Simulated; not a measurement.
# HfO2 (model cell, started as fluorite): following an unstable mode

Which phase does HfO2 (model cell, started as fluorite) fall into along its unstable mode, and how much energy does it gain?

Calculated with an electronic-structure code; DFT PBEsol, scalar-relativistic, plane waves, PAW; PAW set soft_1.

## 1. The starting structure

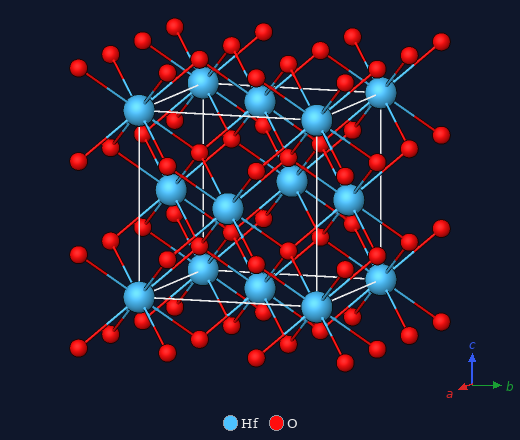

The cell as given, slightly off an axis (hafnium blue, oxygen red). This picture shows the conventional cell, with its axes. Some periodic images of atoms are drawn too.

## 2. Phonons on a q mesh

The cell comes from relaxations at this level that are not shown. Stability and thermal properties need the whole zone. Linear response on a 4×4×4 q mesh gives force constants as far as a supercell of that size would, and the tensors from the zone-centre run are typed in so that the long-range dipole term is interpolated apart.

Contents of input.yaml:

```yaml
crystal:
  lattice:
    - [0.0, 2.5222483991, 2.5222483991]
    - [2.5222483991, 0.0, 2.5222483991]
    - [2.5222483991, 2.5222483991, 0.0]
  atoms:
    - { symbol: Hf, position: [0.0, 0.0, 0.0] }
    - { symbol: O, position: [0.25, 0.25, 0.25] }
    - { symbol: O, position: [0.75, 0.75, 0.75] }
kpoints:
  mp_grid: { grid: [8, 8, 8] }
hamiltonian:
  xc: pbesol
  pseudopotentials: { kind: paw, paw: { folder: soft_1 }, xc_functional: pbe }
scf:
  occupations: { method: fixed }
output:
  eigenvalues: true
phonons:
  method: dfpt
  qmesh: [4, 4, 4]
  temperatures: { t_max: 1000, t_step: 50 }
  qpath:
    path:
      - [[0.0, 0.0, 0.0], [0.5, 0.0, 0.5], [0.625, 0.25, 0.625]]
      - [[0.375, 0.375, 0.75], [0.0, 0.0, 0.0], [0.5, 0.5, 0.5], [0.5, 0.25, 0.75], [0.5, 0.0, 0.5]]
    npoints: 10
  non_analytic_term:
    high_frequency_dielectric_tensor: [[5.3795, 0.0, 0.0], [0.0, 5.3795, 0.0], [0.0, 0.0, 5.3795]]
    born_effective_charges:
      - { species: Hf, tensor: [[5.5632, 0.0, 0.0], [0.0, 5.5632, 0.0], [0.0, 0.0, 5.5632]] }
      - { species: O, tensor: [[-2.7816, 0.0, 0.0], [0.0, -2.7816, 0.0], [0.0, 0.0, -2.7816]] }
      - { species: O, tensor: [[-2.7816, 0.0, 0.0], [0.0, -2.7816, 0.0], [0.0, 0.0, -2.7816]] }
    source: "zone-centre run at this cell"
```

Launch:

```sh
> dft run input.yaml --threads 8 --pin off --max-ram 16384MiB --backend cpu --events-out ev --progress --plain --runs-dir out
```

Numbers of over 12 decimals in the logs are rounded to 6 here.

The program printed:

```text
Warning: phonons: the dynamical matrix that this run interpolates holds no multipole term above the dipole-dipole one, and a site of this crystal is no centre of inversion, so its interpolated transverse optical and acoustic branches and sound speeds can stay off near Gamma, and the density of states and the thermodynamics with them. What a run solves at a wave vector of phonons.qpoints, Gamma apart, where the deck admits one, is free of this, and under fd what a larger phonons.supercell samples
Engine: dft, aarch64-unknown-linux-gnu
Pseudopotentials: kind: paw
Pseudopotential: Hf, paw, valence charge 26, recommended cutoff 420 eV (normal), soft_1/Hf.paw
Pseudopotential: O, paw, valence charge 6, recommended cutoff 420 eV (normal), soft_1/O.paw
Functional definition: PBEsol
  exchange = pbesol_x
  correlation = pbesol_c
Crystal: 3 atoms, lattice volume = 32.092 Å³
Basis set: ecut = 420 eV, 609 PW (Γ), exchange–correlation on 48×48×48 points (8 copies of the dense FFT grid, shifted against one another)
Bands: 23, of which v1, the nominal top of the filled ones, is band 19 counted from 1 (18 counted from 0)
Symmetry: 48 space group operations
k-points: 29 of 512
Non-local potential: Hf, projectors of the file, l = 0: 3, l = 1: 2, l = 2: 2, l = 3: 3
Non-local potential: O, projectors of the file, l = 0: 2, l = 1: 2, l = 2: 1
PAW form: soft (Blöchl's): semilocal exchange-correlation on the pseudo side does not see the compensation charge
PAW frozen core: Hf, regenerated for the run's functional, and the local potential with it (the file was generated under x = pbe(κ = 0.804, μ = 0.219515), c = pbe(β = 0.066725))
PAW frozen core: O, regenerated for the run's functional, and the local potential with it (the file was generated under x = pbe(κ = 0.804, μ = 0.219515), c = pbe(β = 0.066725))
PAW one-centre angular grid: Hf, 590 points (default); XC on 64 Gauss nodes
PAW one-centre angular grid: O, 110 points (default); XC on 64 Gauss nodes
Initial density: superposition of atomic densities (chi_scale 0.1, normalization cell, long waves kept (reshape's long-wave potential 0.00 eV rms))
Initial wavefunctions: pseudopotential atomic-orbital guess
Functional: x = pbesol(κ = 0.804, μ = 0.123457), c = pbesol(β = 0.046)
SCF iter   1: F=—  HF=-16726.434862 eV  |F-HF|=—  |Δ(HF+E_count)|=         —  Δρ=9.04e-2  dr2=1.92e0  ethr=3.10e-3  ⟨swp⟩=4.2  Hψ=2195  notcnv=0  defer=56
preconditioner: auto → none  [insulator: Δε(μ)=3.042 eV  Ē_g=19.280 eV  n_scr=14 (ndim 8)  ℏωp=39.3 eV  f_vac=0.001  ε∞_Penn≈5.2]
SCF iter   2: F=—  HF=-16725.940856 eV  |F-HF|=—  |Δ(HF+E_count)|=   4.94e-1  Δρ=3.78e-2  dr2=4.01e-1  ethr=3.10e-3  ⟨swp⟩=2.2  Hψ=1563  notcnv=0  defer=48
SCF iter   3: F=—  HF=-16725.863016 eV  |F-HF|=—  |Δ(HF+E_count)|=   7.78e-2  Δρ=2.62e-2  dr2=1.15e-1  ethr=1.06e-3  ⟨swp⟩=2.0  Hψ=1159  notcnv=0  defer=58
SCF iter   4: F=—  HF=-16725.847045 eV  |F-HF|=—  |Δ(HF+E_count)|=   1.60e-2  Δρ=6.16e-3  dr2=4.86e-3  ethr=3.03e-4  ⟨swp⟩=2.4  Hψ=1136  notcnv=0  defer=58
SCF iter   5: F=—  HF=-16725.850487 eV  |F-HF|=—  |Δ(HF+E_count)|=   3.44e-3  Δρ=2.75e-3  dr2=8.73e-4  ethr=1.28e-5  ⟨swp⟩=2.0  Hψ=1341  notcnv=0  defer=58
SCF iter   6: F=—  HF=-16725.850661 eV  |F-HF|=—  |Δ(HF+E_count)|=   1.74e-4  Δρ=3.00e-4  dr2=1.02e-5  ethr=2.30e-6  ⟨swp⟩=2.0  Hψ=1102  notcnv=0  defer=57
SCF iter   7: F=—  HF=-16725.850657 eV  |F-HF|=—  |Δ(HF+E_count)|=   3.71e-6  Δρ=3.05e-5  dr2=2.50e-7  ethr=2.69e-8  ⟨swp⟩=2.6  Hψ=1189  notcnv=0
SCF iter   8: F=—  HF=-16725.850659 eV  |F-HF|=—  |Δ(HF+E_count)|=   1.24e-6  Δρ=2.96e-6  dr2=9.11e-10  ethr=6.58e-10  ⟨swp⟩=2.2  Hψ=1205  notcnv=0
SCF iter   9: F=—  HF=-16725.850659 eV  |F-HF|=—  |Δ(HF+E_count)|=   1.75e-9  Δρ=7.65e-7  dr2=1.25e-10  ethr=2.40e-12  ⟨swp⟩=2.6  Hψ=1339  notcnv=0
SCF iter  10: F=-16725.850659 eV  HF=-16725.850659 eV  |F-HF|=7.28e-12  |Δ(HF+E_count)|=  2.18e-11  Δρ=4.09e-8  dr2=3.27e-13  ethr=1.00e-12  ⟨swp⟩=6.9  Hψ=4415  notcnv=0
SCF 1 converged in 10 iterations: F = -16725.850659 eV  dr2 = 3.27e-13
  greatest PAW one-centre occupation: 0.999 electrons in one spin orbital (limit 2), on the Hf atom at site 0 (counted from 0), in its partial waves of l = 3
NSCF: frozen V_eff on 29 k-points
NSCF: frozen V_eff on 59 k-points
DFPT response loops at q = (0, 0, 0) (fractional): preconditioner auto → none (the input reference at scf.mixing.eps_inf says where Resta's filter doesn't serve); β = 0.50; Broyden in place of MSR1
NSCF: frozen V_eff on 576 k-points
DFPT response loops at q = (0, 0, 0.25) (fractional): mixed as the last ones told, above
NSCF: frozen V_eff on 300 k-points
DFPT response loops at q = (0, 0, -0.5) (fractional): preconditioner auto → Resta (q_TF=auto, 2.806 Å⁻¹)  ε∞=4.0 (no band partly filled); β = 1.00, the filter's whole step (`scf.mixing.beta` (0.50) is not read by the response loops at its default; to damp them type it under 1.00, their step now; it binds the ground state too); Broyden in place of MSR1
NSCF: frozen V_eff on 328 k-points
DFPT response loops at q = (0, 0.25, 0.25) (fractional): preconditioner auto → none (the input reference at scf.mixing.eps_inf says where Resta's filter doesn't serve); β = 0.50; Broyden in place of MSR1
NSCF: frozen V_eff on 1024 k-points
DFPT response loops at q = (0, 0.25, -0.5) (fractional): preconditioner auto → Resta (q_TF=auto, 2.806 Å⁻¹)  ε∞=4.0 (no band partly filled); β = 1.00, the filter's whole step (`scf.mixing.beta` (0.50) is not read by the response loops at its default; to damp them type it under 1.00, their step now; it binds the ground state too); Broyden in place of MSR1
NSCF: frozen V_eff on 576 k-points
DFPT response loops at q = (0, 0.25, -0.25) (fractional): preconditioner auto → none (the input reference at scf.mixing.eps_inf says where Resta's filter doesn't serve); β = 0.50; Broyden in place of MSR1
NSCF: frozen V_eff on 190 k-points
DFPT response loops at q = (0, -0.5, -0.5) (fractional): preconditioner auto → Resta (q_TF=auto, 2.806 Å⁻¹)  ε∞=4.0 (no band partly filled); β = 1.00, the filter's whole step (`scf.mixing.beta` (0.50) is not read by the response loops at its default; to damp them type it under 1.00, their step now; it binds the ground state too); Broyden in place of MSR1
NSCF: frozen V_eff on 328 k-points
DFPT response loops at q = (0.25, -0.5, -0.25) (fractional): preconditioner auto → none (the input reference at scf.mixing.eps_inf says where Resta's filter doesn't serve); β = 0.50; Broyden in place of MSR1
SCF converged after 10 iterations
Free energy (F): -16725.850659 eV
Harris-Foulkes:  -16725.850659 eV  (|F-HF|=7.28e-12)
Internal energy: -16725.850659 eV  (E = F + TS)
E sigma→0 (E₀):  -16725.850659 eV
Fermi energy:    14.968409 eV
--- Per-component energies (eV) ---
  E_band       = 13.596172
  E_kinetic    = 742.638433
  E_local      = -6935.900388  (includes V_loc(G=0)·N_el)
  E_nonlocal   = 176.432469
  E_hartree    = 3309.379945
  E_xc         = -406.039637
  E_vxc        = -436.287097  (∫ρ·V_xc dr)
  E_paw        = -7892.722107  (= ΣΔE_a)
  E_vpaw       = -152.048868  (= ΣTr[D̂ρ^β])
  E_aug_tail   = 0.001713  (compensation charges beyond the density's cutoff)
  E_ewald      = -5720.962719
  E_core_change = 1.321632  (= ΣΔE_core)
  E_smearing   = -0.000000  (= −TS)
  E_closure    = -0.000000  (closes the sum)
  Σ components = -16725.850659   (vs F -16725.850659, Δ=0.00e0)
--- Band table (eV; the first three rows and the last of 29) ---
  k-point 0: bands = [... 15 lower, 9.4161, 14.3344, 14.3344, 14.3344, 18.7762, 18.7762, 20.6748, 25.5709]
  k-point 1: bands = [... 15 lower, 9.8689, 13.8623, 14.0326, 14.0326, 19.0823, 19.0823, 21.2895, 24.8264]
  k-point 2: bands = [... 15 lower, 10.8978, 12.9269, 13.4937, 13.4937, 19.5350, 19.5350, 21.9329, 24.2586]
  k-point 28: bands = [... 15 lower, 12.3104, 12.3104, 13.4791, 14.7537, 19.7376, 20.1014, 22.1288, 22.1288]
--- Phonons (Γ-DFPT): 2 representative perturbations + reference (Σ response iterations 7) ---
  ASR residual: 1.725e-5 → 0.000e0 eV/Å²; symmetrization residual: 9.843e-8 eV/Å²
  ASR residual per site (eV/Å²): 8.92e-6 1.72e-5 1.72e-5
  Γ frequencies (cm⁻¹): 0.00 0.00 0.00 236.32 236.32 236.32 580.26 580.26 580.26
--- Phonons (arbitrary-q DFPT): 8 irreducible q on the 4×4×4 mesh ---
  q = [0.0000, 0.0000, 0.0000] (star 1, of the zone-centre solve; hermiticity 1.74e-8, symmetrization 1.71e-12): -0.00 0.00 0.00 236.32 236.32 236.32 580.26 580.26 580.26
  q = [0.0000, 0.0000, 0.2500] (star 8, 2 solved perturbations on 288 of 512 k-point pairs; hermiticity 6.64e-8, symmetrization 3.15e-10): 77.05 77.05 146.63 320.27 320.27 537.53 555.53 555.53 605.68
  q = [0.0000, 0.0000, -0.5000] (star 4, 2 solved perturbations on 150 of 512 k-point pairs; hermiticity 2.42e-5, symmetrization 1.21e-5): 88.30 88.30 192.98 403.08 403.08 499.73 515.77 515.77 588.83
  q = [0.0000, 0.2500, 0.2500] (star 6, 4 solved perturbations in 528 linear systems a pass and spin channel, the states on 164 of 512 k-point pairs; hermiticity 1.65e-8, symmetrization 4.27e-9): 75.56 75.56 197.30 251.80 251.80 432.81 574.78 574.78 653.80
  q = [0.0000, 0.2500, -0.5000] (star 24, 4 solved perturbations in 1600 linear systems a pass and spin channel, the states on 512 of 512 k-point pairs; hermiticity 2.71e-8, symmetrization 1.44e-9): 91.97 124.52 190.78 265.17 343.99 350.97 543.04 568.02 655.15
  q = [0.0000, 0.2500, -0.2500] (star 12, 4 solved perturbations in 904 linear systems a pass and spin channel, the states on 288 of 512 k-point pairs; hermiticity 4.46e-6, symmetrization 2.23e-6): 89.29 118.47 190.43 220.60 424.66 455.42 477.95 583.59 629.95
  q = [0.0000, -0.5000, -0.5000] (star 3, 4 solved perturbations in 308 linear systems a pass and spin channel, the states on 95 of 512 k-point pairs; hermiticity 4.68e-8, symmetrization 2.69e-8): -220.62 96.61 96.61 254.59 307.89 307.89 560.54 560.54 691.09
  q = [0.2500, -0.5000, -0.2500] (star 6, 4 solved perturbations in 502 linear systems a pass and spin channel, the states on 164 of 512 k-point pairs; hermiticity 4.03e-6, symmetrization 2.02e-6): -30.91 100.12 185.92 185.92 238.78 464.06 464.06 601.94 664.14
  sum rule: each row above includes the acoustic sum rule's correction from the zone centre's row sums; it moved no ω² by more than (0.54 cm⁻¹)²
  mesh force constants: q→R imaginary residual 5.83e-18; ASR residual 1.725e-5 → 0.000e0 eV/Å²; symmetrization residual 8.882e-15 eV/Å²
  interpolated dispersion: 63 rows × 9 modes
  density of states and harmonic sums: on the 24×24×24 q-mesh, interpolated from the force constants of a 4×4×4 supercell (with the dipole–dipole term of supplied tensors)
  largest difference from the sums on the solved wave vectors: F 2.12e-2 eV, S 2.83e-5 and C_V 7.70e-6 eV/K
  zero-point energy: 0.193382 eV/cell   skipped modes (ω ≤ 0): 54, of them read as no rigid motion or as one in doubt: 51 (1.057e-1 modes/cell left out, lowest -220.62 cm⁻¹)   left out of the sums: 1.18e-2 of the cell's modes: C_V's classical limit lies that fraction below 3 k_B per atom; for a crystal, a wire or a layer, F and S can be off by more, and a phonons.interpolated_qmesh denser along its periods is the remedy for the sampling
```

Elapsed: 53 s, on 8 threads of Arm Neoverse V2, shared host; peak memory 1.3 GiB; 6.5 min of CPU time.

Reading the cycles: dr2 is the Hartree energy of the density residual (eV), the measure of convergence; HF is the Harris–Foulkes estimate of the energy, which meets the free energy F at convergence.

Numbers from this step:

- gap on the k-mesh: 3.688 eV
- volume per atom: 10.70 Å³
- sum-rule residual before enforcement: 1.72e-5 eV/Å²
- lowest frequency on the path: -220.6 cm⁻¹
- point group: m-3m
- highest frequency on the path or at a solved wavevector: 691.1 cm⁻¹
- highest optical mode at the zone centre (no LO-TO term): 580.3 cm⁻¹
- lowest optical zone-centre mode: 236.3 cm⁻¹
- lowest mode on the q mesh (acoustic modes at Γ apart): -220.6 cm⁻¹

Frequencies (cm⁻¹) solved at each irreducible wavevector; negative means imaginary. Frequencies by wavevector, by row:

| q in reciprocal lattice units | star | mode 1 | mode 2 | mode 3 | mode 4 | mode 5 | mode 6 | mode 7 | mode 8 | mode 9 |
| --- | --- | --- | --- | --- | --- | --- | --- | --- | --- | --- |
| 0 0 0 | 1 | 0 | 0 | 0 | 236.3 | 236.3 | 236.3 | 580.3 | 580.3 | 580.3 |
| 0 0 0.25 | 8 | 77 | 77 | 146.6 | 320.3 | 320.3 | 537.5 | 555.5 | 555.5 | 605.7 |
| 0 0 -0.5 | 4 | 88.3 | 88.3 | 193 | 403.1 | 403.1 | 499.7 | 515.8 | 515.8 | 588.8 |
| 0 0.25 0.25 | 6 | 75.6 | 75.6 | 197.3 | 251.8 | 251.8 | 432.8 | 574.8 | 574.8 | 653.8 |
| 0 0.25 -0.5 | 24 | 92 | 124.5 | 190.8 | 265.2 | 344 | 351 | 543 | 568 | 655.1 |
| 0 0.25 -0.25 | 12 | 89.3 | 118.5 | 190.4 | 220.6 | 424.7 | 455.4 | 477.9 | 583.6 | 630 |
| 0 -0.5 -0.5 | 3 | -220.6 | 96.6 | 96.6 | 254.6 | 307.9 | 307.9 | 560.5 | 560.5 | 691.1 |
| 0.25 -0.5 -0.25 | 6 | -30.9 | 100.1 | 185.9 | 185.9 | 238.8 | 464.1 | 464.1 | 601.9 | 664.1 |

Interpolated from a 4×4×4 q mesh, with the LO-TO term (at Γ the limit along the path; where Γ stands inside the path, tables give the limit on arrival). The phonon branches at the labelled points (cm⁻¹):

| point | branch 1 | branch 2 | branch 3 | branch 4 | branch 5 | branch 6 | branch 7 | branch 8 | branch 9 |
| --- | --- | --- | --- | --- | --- | --- | --- | --- | --- |
| Γ | 0 | 0 | 0 | 236 | 236 | 580 | 580 | 580 | 617 |
| X | -221 | 97 | 97 | 255 | 308 | 308 | 560 | 560 | 691 |
| U | -88 | 92 | 151 | 214 | 329 | 371 | 535 | 572 | 672 |
| jump to K | -88 | 92 | 151 | 214 | 329 | 371 | 535 | 572 | 672 |
| Γ | 0 | 0 | 0 | 236 | 236 | 580 | 580 | 580 | 617 |
| L | 88 | 88 | 193 | 403 | 403 | 500 | 516 | 516 | 589 |
| W | -31 | 100 | 186 | 186 | 239 | 464 | 464 | 602 | 664 |
| X | -221 | 97 | 97 | 255 | 308 | 308 | 560 | 560 | 691 |

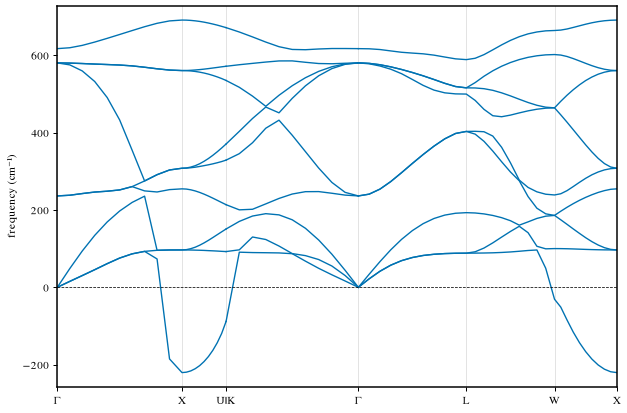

Phonon branches along the path.

Symmetry leaves 8 wavevectors to solve. The lowest mode among them, the acoustic zeros apart, lies at q = (0, -0.5, -0.5) and is imaginary, 220.6i cm⁻¹, so the energy falls along it.

## 3. The mode frozen in, largest atomic shift 0 Å

The mode followed lies at q = (0, -0.5, -0.5) with frequency 220.6i cm⁻¹, the softest among the wavevectors solved. At small amplitude the distorted cell has space group no. 137 by a symmetry search on the positions. The undistorted cell that holds it gives the zero of energy on the same k mesh.

System of this step: HfO2 (model cell, started as fluorite). The structure is cubic, space group Fm-3m (No. 225). Conventional cell: a = 5.044 Å, b = 5.044 Å, c = 5.044 Å, α = 90.00°, β = 90.00°, γ = 90.00°. Nearest to Hf lie 8 O at 2.18 Å. O has 4 Hf at 2.18 Å nearest. Farther neighbours and most contacts between anions are not listed.

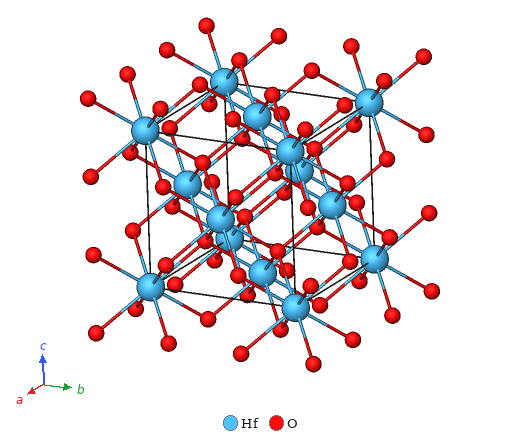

The cell of this step (hafnium blue, oxygen red). Some periodic images of atoms are drawn too.

Contents of input.yaml:

```yaml
crystal:
  lattice:
    - [0.0, -2.5222483991, -2.5222483991]
    - [0.0, 2.5222483991, -2.5222483991]
    - [5.0444967983, 0.0, 0.0]
  atoms:
    - { symbol: Hf, position: [0.0, 0.0, 0.0] }
    - { symbol: Hf, position: [0.5, 0.5, 0.5] }
    - { symbol: O, position: [0.0, 0.5, 0.75] }
    - { symbol: O, position: [0.5, 0.0, 0.25] }
    - { symbol: O, position: [0.0, 0.5, 0.25] }
    - { symbol: O, position: [0.5, 0.0, 0.75] }
kpoints:
  mp_grid: { grid: [6, 6, 6] }
hamiltonian:
  xc: pbesol
  pseudopotentials: { kind: paw, paw: { folder: soft_1 }, xc_functional: pbe }
scf:
  occupations: { method: gaussian, width: 0.02 }
output:
  forces: true
  stress: true
  eigenvalues: true
```

The program printed:

```text
[...]
Crystal: 6 atoms, lattice volume = 64.184 Å³
Basis set: ecut = 420 eV, 1245 PW (Γ), exchange–correlation on 48×48×72 points (8 copies of the dense FFT grid, shifted against one another)
Bands: 46, of which v1, the nominal top of the filled ones, is band 38 counted from 1 (37 counted from 0)
Symmetry: 32 space group operations
[...]
k-points: 40 of 216
[...]
k-point 0: bands = [... 34 lower, 14.3345, 14.3345, 14.3345, 14.9684, 18.6563, 18.7762, 18.7762, 20.4688, ... 2 higher]
  k-point 1: bands = [... 34 lower, 13.6609, 14.3474, 14.3474, 14.4322, 18.7961, 18.8687, 19.0355, 20.3263, ... 2 higher]
  k-point 2: bands = [... 34 lower, 13.9656, 13.9656, 14.3479, 14.3479, 19.1330, 19.1333, 19.3773, 19.9655, ... 2 higher]
  k-point 39: bands = [... 34 lower, 13.4791, 13.4791, 14.7538, 14.7538, 19.7376, 19.7376, 20.1014, 20.1014, ... 2 higher]
[key lines of the parts left out:]
SCF converged after 10 iterations
Free energy (F): -33451.701450 eV
Fermi energy:    16.812373 eV
P = ⅓ Tr σ = 0.0049 GPa (0.049 kbar)
```

The job ended after 1.3 s (8 threads; peak memory 0.47 GiB).

Numbers from this step:

```yaml
pressure: 0.004853 GPa
energy_from_the_undistorted_cell: 0 meV/atom
```

At this level the gap is 3.69 eV on the k-mesh of the self-consistent run, which can miss the band edges.

## 4. The mode frozen in, largest atomic shift 0.22 Å

The atoms are moved along the unstable eigenvector, the largest shift by 0.22 Å, with the cell fixed.

input.yaml, the sections that differ from step 3:

```yaml
crystal:
  lattice:
    - [0.0, -2.5222483991, -2.5222483991]
    - [0.0, 2.5222483991, -2.5222483991]
    - [5.0444967983, 0.0, 0.0]
  atoms:
    - { symbol: Hf, position: [0.0, 0.0, 0.0] }
    - { symbol: Hf, position: [0.5, 0.5, 0.5] }
    - { symbol: O, position: [0.0, 0.5, 0.7936118822] }
    - { symbol: O, position: [0.5, 0.0, 0.2063881178] }
    - { symbol: O, position: [0.0, 0.5, 0.2936118822] }
    - { symbol: O, position: [0.5, 0.0, 0.7063881178] }
# kpoints, hamiltonian, scf, output: as in step 3
```

The program printed:

```text
[...]
Crystal: 6 atoms, lattice volume = 64.184 Å³
Basis set: ecut = 420 eV, 1245 PW (Γ), exchange–correlation on 48×48×72 points (8 copies of the dense FFT grid, shifted against one another)
Bands: 46, of which v1, the nominal top of the filled ones, is band 38 counted from 1 (37 counted from 0)
Symmetry: 16 space group operations
[...]
k-points: 40 of 216
[...]
k-point 0: bands = [... 34 lower, 14.0233, 14.1171, 14.1171, 14.3144, 18.7828, 18.8089, 19.8567, 20.4631, ... 2 higher]
  k-point 1: bands = [... 34 lower, 13.4413, 13.9035, 14.1394, 14.1394, 18.8749, 18.9724, 19.8986, 20.3220, ... 2 higher]
  k-point 2: bands = [... 34 lower, 13.5525, 13.5525, 14.1815, 14.1815, 19.1377, 19.3904, 19.9644, 19.9826, ... 2 higher]
  k-point 39: bands = [... 34 lower, 12.8483, 12.8483, 14.2803, 14.2803, 20.1218, 20.1218, 20.3951, 20.3951, ... 2 higher]
[key lines of the parts left out:]
SCF converged after 10 iterations
Free energy (F): -33451.816643 eV
Fermi energy:    16.575389 eV
P = ⅓ Tr σ = 4.5699 GPa (45.699 kbar)
```

The job ended after 1.3 s (8 threads; peak memory 0.48 GiB; 8.1 s of CPU time).

A gap read on the k-mesh alone can miss the band edges.

This step gave:

| Property | Result |
| --- | --- |
| pressure | 4.570 GPa |
| gap on the k-mesh | 4.415 eV |
| energy from the undistorted cell | -19.20 meV/atom |

The energy, extrapolated to zero smearing, is -19.20 meV/atom against the undistorted cell.

[end of part 1 of 3]

[Logs are printed without paths, hosts, clocks, repeated set-up lines and the standing remarks that a program may print on its own settings, such as how far it seeks lower states.]

[Hosts, paths, dates, database ids (printed as entryN), source tags and the programs' standing remarks are cut or masked in the printed files.]
